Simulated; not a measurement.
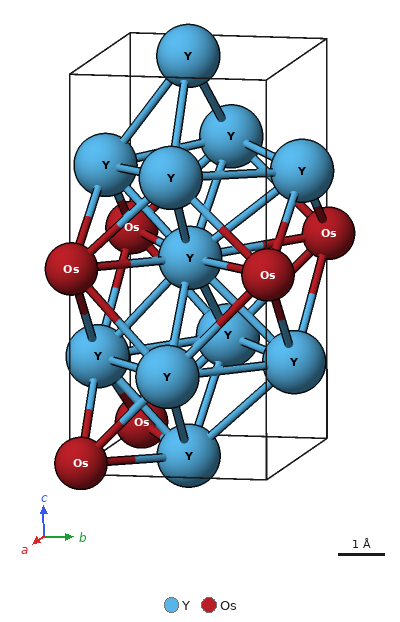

The structure as given in the input (ball-and-stick view of the cell of the calculation, seen slightly off an axis).

# Y3Os: geometry relaxation

System: Y3Os (8 atoms in the cell).
Method: DFT PBE, scalar-relativistic, plane waves, PAW.

The structure was made by swapping elements on the sites of another compound; it need not be a known phase. The run did not end well. It belongs to a series of runs on one base structure; here: Cu3Au (L1_2) type (Pm-3m, No. 221); cell x2, atoms moved at random (sigma 0.15 Å) and cell strained at random (1.5 %), then relaxed without symmetry.

## Output
```
Engine: dft, aarch64-unknown-linux-gnu
Pseudopotentials: kind: paw
Pseudopotential: Y, paw, valence charge 11, recommended cutoff 420 eV (normal), Y.paw
Pseudopotential: Os, paw, valence charge 16, recommended cutoff 420 eV (normal), Os.paw
Functional definition: PBE
  parameter kappa = 0.804
  parameter beta = 0.06672455060314922
  exchange = pbe_x(kappa = kappa, mu = beta*pi^2/3)
  correlation = pbe_c(beta = beta)
Crystal: 8 atoms, lattice volume = 187.455 Å³
Basis set: ecut = 420 eV, 3667 PW (Γ), exchange–correlation on 64×64×128 points (8 copies of the dense FFT grid, shifted against one another)
Bands: 59, of which v1, the nominal top of the filled ones, is band 49 counted from 1 (48 counted from 0)
Symmetry: 1 space group operations
Space group: P1 (ITA 1), of the structure as read, at distance tolerance 5.7e-5 Å
k-points: 76 of 144 (time reversal used)
Non-local potential: Y, projectors of the file, l = 0: 3, l = 1: 2, l = 2: 2, l = 3: 1
Non-local potential: Os, projectors of the file, l = 0: 3, l = 1: 2, l = 2: 2, l = 3: 1
PAW form: soft (Blöchl's): semilocal exchange-correlation on the pseudo side does not see the compensation charge
PAW one-centre angular grid: Y, 590 points (default); XC on 64 Gauss nodes
PAW one-centre angular grid: Os, 590 points (default); XC on 64 Gauss nodes
Initial density: superposition of atomic densities (neutral atoms: chi_scale 0, normalization atom), corrected by the library's trained network
Initial wavefunctions: pseudopotential atomic-orbital guess
Functional: x = pbe(κ = 0.804, μ = 0.2195149727645171), c = pbe(β = 0.06672455060314922)
SCF iter   1: F=—  HF=-45858.926946 eV  |F-HF|=—  |Δ(HF+E_count)|=         —  Δρ=7.41e-3  dr2=2.51e-1  ethr=1.77e-3  ⟨swp⟩=5.7  Hψ=15492  notcnv=0
preconditioner: auto → Kerker (q_TF=auto, 2.449 Å⁻¹)  [metal: Δε(μ)=0.006 eV  Ē_g=2.977 eV  σ=0.100 eV  W_gap=0.04  n_scr=46 (ndim 8)  ℏωp=15.8 eV  f_vac=0.000  D(μ)=8.45/eV (n_scr^D=66)]
SCF iter   2: F=—  HF=-45858.913498 eV  |F-HF|=—  |Δ(HF+E_count)|=   1.34e-2  Δρ=3.82e-3  dr2=6.09e-2  ethr=2.56e-4  ⟨swp⟩=1.0  Hψ=5168  notcnv=0
SCF iter   3: F=—  HF=-45858.908149 eV  |F-HF|=—  |Δ(HF+E_count)|=   5.35e-3  Δρ=7.27e-4  dr2=1.50e-3  ethr=6.22e-5  ⟨swp⟩=1.8  Hψ=4785  notcnv=0
SCF iter   4: F=—  HF=-45858.908020 eV  |F-HF|=—  |Δ(HF+E_count)|=   1.29e-4  Δρ=1.58e-4  dr2=6.44e-5  ethr=1.54e-6  ⟨swp⟩=2.0  Hψ=5522  notcnv=0
SCF iter   5: F=—  HF=-45858.908355 eV  |F-HF|=—  |Δ(HF+E_count)|=   3.35e-4  Δρ=3.24e-5  dr2=3.20e-6  ethr=6.58e-8  ⟨swp⟩=2.3  Hψ=6061  notcnv=0
SCF iter   6: F=—  HF=-45858.908355 eV  |F-HF|=—  |Δ(HF+E_count)|=   2.28e-7  Δρ=8.23e-6  dr2=2.07e-7  ethr=3.26e-9  ⟨swp⟩=2.2  Hψ=5830  notcnv=0
SCF iter   7: F=-45858.908355 eV  HF=-45858.908355 eV  |F-HF|=1.13e-8  |Δ(HF+E_count)|=   6.10e-9  Δρ=2.56e-6  dr2=2.25e-8  ethr=1.02e-10  ⟨swp⟩=9.1  Hψ=15485  notcnv=0
SCF 1 converged in 7 iterations: F = -45858.908355 eV  dr2 = 2.25e-8
  greatest PAW one-centre occupation: 1.000 electrons in one spin orbital (limit 2), on the Os atom at site 7 (counted from 0), in its partial waves of l = 0
relax step   1: F+E_penalty+E_count = -45858.90835510 eV  Δ(F+E_penalty+E_count) = +0.000e0 eV  max|allowed force component| = 1.400e0 eV/Å  Δτ_max = 0.0000 Å  P = +7.547 GPa  Ω = 187.455 Å³  (7 SCF iters, dr2 threshold 1.00e-7 eV, accepted)
Crystal: 8 atoms, lattice volume = 205.050 Å³
Basis set: ecut = 420 eV, 4003 PW (Γ), exchange–correlation on 64×64×128 points (8 copies of the dense FFT grid, shifted against one another)
Initial density: handed on by an earlier stage of this run
Initial wavefunctions: those handed on with the density
iter 1 solved again at ethr=1.73e-3 eV; its pass at ethr=3.10e-3 eV (dr2=1.69e0 eV) is discarded
SCF iter   1: F=—  HF=-45859.774222 eV  |F-HF|=—  |Δ(HF+E_count)|=         —  Δρ=1.56e-2  dr2=1.71e0  ethr=1.73e-3  ⟨swp⟩=1.0  Hψ=20503  notcnv=0
preconditioner: auto → Kerker (q_TF=auto, 2.412 Å⁻¹)  [metal: Δε(μ)=0.006 eV  Ē_g=2.756 eV  σ=0.100 eV  W_gap=0.03  n_scr=48 (ndim 8)  ℏωp=15.1 eV  f_vac=0.000  D(μ)=9.03/eV (n_scr^D=76)]
SCF iter   2: F=—  HF=-45859.585454 eV  |F-HF|=—  |Δ(HF+E_count)|=   1.89e-1  Δρ=7.67e-3  dr2=4.61e-1  ethr=1.73e-3  ⟨swp⟩=1.0  Hψ=4484  notcnv=0
SCF iter   3: F=—  HF=-45859.511986 eV  |F-HF|=—  |Δ(HF+E_count)|=   7.35e-2  Δρ=1.33e-3  dr2=7.84e-3  ethr=4.70e-4  ⟨swp⟩=2.1  Hψ=6595  notcnv=0  defer=1
SCF iter   4: F=—  HF=-45859.510485 eV  |F-HF|=—  |Δ(HF+E_count)|=   1.50e-3  Δρ=3.58e-4  dr2=7.47e-4  ethr=8.00e-6  ⟨swp⟩=2.0  Hψ=5722  notcnv=0  defer=1
SCF iter   5: F=—  HF=-45859.510737 eV  |F-HF|=—  |Δ(HF+E_count)|=   2.52e-4  Δρ=1.11e-4  dr2=5.00e-5  ethr=7.62e-7  ⟨swp⟩=2.0  Hψ=5783  notcnv=0  defer=1
SCF iter   6: F=—  HF=-45859.510734 eV  |F-HF|=—  |Δ(HF+E_count)|=   3.64e-6  Δρ=2.37e-5  dr2=2.49e-6  ethr=5.10e-8  ⟨swp⟩=2.0  Hψ=5575  notcnv=0  defer=1
SCF iter   7: F=-45859.510733 eV  HF=-45859.510734 eV  |F-HF|=8.70e-8  |Δ(HF+E_count)|=   1.36e-7  Δρ=5.22e-6  dr2=1.35e-7  ethr=8.16e-10  ⟨swp⟩=7.0  Hψ=16740  notcnv=0
SCF 2 converged in 7 iterations: F = -45859.510733 eV  dr2 = 1.35e-7
relax step   2: F+E_penalty+E_count = -45859.51073345 eV  Δ(F+E_penalty+E_count) = -6.024e-1 eV  max|allowed force component| = 8.432e-1 eV/Å  Δτ_max = 0.1921 Å  P = -1.085 GPa  Ω = 205.050 Å³  energy of the carried Pulay correction = -1.386e-3 eV  (7 SCF iters, dr2 threshold 8.00e-7 eV, accepted)
Crystal: 8 atoms, lattice volume = 202.799 Å³
Basis set: ecut = 420 eV, 3951 PW (Γ), exchange–correlation on 64×64×128 points (8 copies of the dense FFT grid, shifted against one another)
iter 1 solved again at ethr=1.35e-4 eV; its pass at ethr=3.10e-3 eV (dr2=1.33e-1 eV) is discarded
SCF iter   1: F=—  HF=-45859.677397 eV  |F-HF|=—  |Δ(HF+E_count)|=         —  Δρ=4.37e-3  dr2=1.32e-1  ethr=1.35e-4  ⟨swp⟩=1.0  Hψ=20093  notcnv=0
preconditioner: auto → Kerker (q_TF=auto, 2.417 Å⁻¹)  [metal: Δε(μ)=0.006 eV  Ē_g=2.754 eV  σ=0.100 eV  W_gap=0.03  n_scr=48 (ndim 8)  ℏωp=15.2 eV  f_vac=0.000  D(μ)=8.94/eV (n_scr^D=76)]
SCF iter   2: F=—  HF=-45859.661078 eV  |F-HF|=—  |Δ(HF+E_count)|=   1.63e-2  Δρ=2.39e-3  dr2=4.07e-2  ethr=1.34e-4  ⟨swp⟩=1.0  Hψ=4484  notcnv=0
SCF iter   3: F=—  HF=-45859.653471 eV  |F-HF|=—  |Δ(HF+E_count)|=   7.61e-3  Δρ=3.21e-4  dr2=4.07e-4  ethr=4.16e-5  ⟨swp⟩=2.0  Hψ=5792  notcnv=0
SCF iter   4: F=—  HF=-45859.653708 eV  |F-HF|=—  |Δ(HF+E_count)|=   2.37e-4  Δρ=8.51e-5  dr2=3.30e-5  ethr=4.15e-7  ⟨swp⟩=2.0  Hψ=5856  notcnv=0
SCF iter   5: F=—  HF=-45859.653702 eV  |F-HF|=—  |Δ(HF+E_count)|=   5.81e-6  Δρ=2.17e-5  dr2=1.31e-6  ethr=3.36e-8  ⟨swp⟩=2.0  Hψ=6931  notcnv=0
```

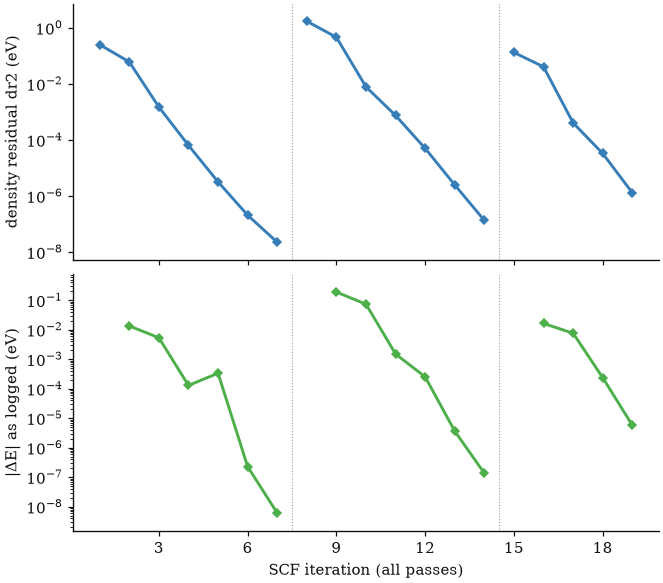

Convergence of the self-consistent field: density residual dr2 and size of the energy change against the SCF iteration. Dotted lines part the SCF passes that the log prints in full.

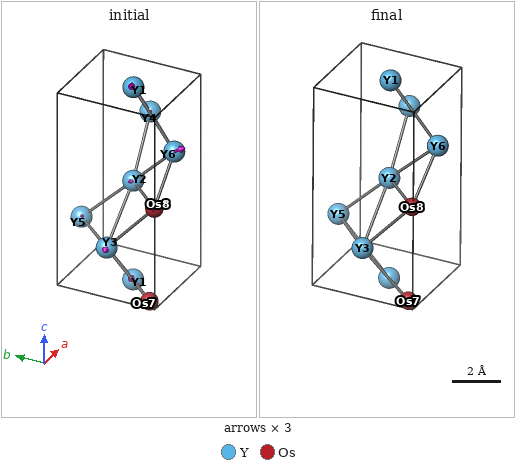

Before (left) and after (right) the relaxation, at one scale (ball-and-stick view of the cell of the calculation, seen at an oblique angle). The pink arrows give the displacements (without the part carried along by the change of the cell), magnified 3 times. The run was cut off at its time limit before the relaxation converged, so the last structure is only a point on the way. The largest move relative to the cell is that of Y6, 0.20 Å. By element the largest moves are Y 0.20 Å, Os 0.06 Å. Cell: a 4.527 → 4.675 Å (+3.3 %), b 4.571 → 4.704 Å (+2.9 %), c 9.066 → 9.328 Å (+2.9 %), α 87.9° → 88.6°, γ 89.6° → 89.8°. Volume +9.4 %. Among the contacts that change: Y2–Y6 2.815 → 3.172 Å, Y1–Y3 3.077 → 3.312 Å, Y3–Y5 3.120 → 3.346 Å, Y4–Y6 3.268 → 3.489 Å. The space group stays P1 (No. 1). Over 1 geometry step the energy falls by 75.3 meV per atom. The largest force component goes from 1.4 to 0.84 eV/Å. Pressure: 7.55 GPa at the start and −1.08 GPa at the end. (Atoms are counted from 1 in the order of the input.)

## Trajectory as extended XYZ (Å, eV, eV/Å), 2 frames, from step=1 to step=2
```
8
Lattice="0.0058 4.5266 0.0169 0.0838 0.0169 4.5703 9.0643 0.0115 0.1676" Properties=species:S:1:pos:R:3:forces:R:3 step=1 energy=-45858.90835 pressure_GPa=7.55
Y     0.0107    2.1106    2.0145   -0.3799   0.9747   1.1812
Y     4.5447    2.3283    2.2045   -0.5218  -0.0549   0.8870
Y     2.3414    4.6486    2.3627   -0.0031  -0.9404  -0.0710
Y     6.8027   -0.0928    2.4401    0.0753   0.0846   0.2823
Y     2.2059    2.2920    0.0000    0.2934   0.4574  -0.1980
Y     6.5069    2.0889    0.2004    1.2794   0.4779  -1.3996
Os    0.2804    0.1193    0.2996   -0.0387  -0.3852  -0.7394
Os    4.6908    4.6800    0.1891   -0.7045  -0.6141   0.0573
8
Lattice="0.0084 4.6749 0.0063 0.0590 0.0063 4.7034 9.3272 0.0167 0.1185" Properties=species:S:1:pos:R:3:forces:R:3 step=2 energy=-45859.51073 pressure_GPa=-1.08
Y    -0.0274    2.2618    2.1845    0.4224  -0.0951  -0.1215
Y     4.6379    2.3638    2.3094    0.2546  -0.3488  -0.1949
Y     2.3770    4.6590    2.3881   -0.3675   0.6743  -0.3167
Y     6.9827   -0.0715    2.4818   -0.3682   0.2342  -0.6534
Y     2.2892    2.4115   -0.0247   -0.1882  -0.3900   0.4245
Y     6.7944    2.1756   -0.0098    0.0210   0.0495   0.8432
Os    0.2907    0.1603    0.2789    0.1034   0.0176  -0.0352
Os    4.7888    4.8019    0.1790    0.1226  -0.1416   0.0540
```

This output came from the following input.

## Input
```yaml
crystal:
  lattice:
    - [0.0057648358, 4.5266276147, 0.016862051]
    - [0.0838204842, 0.016862051, 4.5702939224]
    - [9.064262271, 0.0115296715, 0.1676409684]
  atoms:
    - { symbol: "Y", position: [0.4646276311, 0.4391875052, -0.0031801787] }
    - { symbol: "Y", position: [0.5113600592, 0.4622454305, 0.496787084] }
    - { symbol: "Y", position: [1.0244285202, 0.5039026541, 0.2530036197] }
    - { symbol: "Y", position: [-0.0242808665, 0.5066378314, 0.7458295625] }
    - { symbol: "Y", position: [0.5057510706, -0.0107764502, 0.2431380836] }
    - { symbol: "Y", position: [0.4595896879, 0.015845384, 0.7174196673] }
    - { symbol: Os, position: [0.0260349537, 0.0643377813, 0.0303231161] }
    - { symbol: Os, position: [1.0324889438, 0.0186198637, 0.5166790456] }
basis:
  ecutwfc: 420
kpoints:
  mp_grid: { grid: [6, 6, 4] }
hamiltonian:
  xc: pbe
scf:
  occupations: { method: gaussian, width: 0.1 }
output:
  forces: true
  stress: true
  eigenvalues: true
relax:
  adjacent_minimum: "off"
  f_tol: 0.015
  max_steps: 120
  cell: { stress_tol: 0.15 }
```

Launch command:
```bash
dft run input.yaml --threads 1 --pin off --max-ram 2560MiB --backend cpu --events-out ev --progress --plain --runs-dir out
```

## Outcome

| quantity | value |
| --- | --- |
| outcome | stopped at the time limit |
| space group (tolerance 0.01 Å) | P1 (1) |
| final cell | a = 4.675 Å, b = 4.704 Å, c = 9.328 Å, α = 88.55°, β = 89.79°, γ = 89.85° |
| hardware | 1 thread of Arm Neoverse V1, 112 GiB of memory available, shared host |
| wall time | 4.6 min |
| peak memory | 0.79 GiB |

## What went wrong

The run was cut off by its time limit, so the output is incomplete.
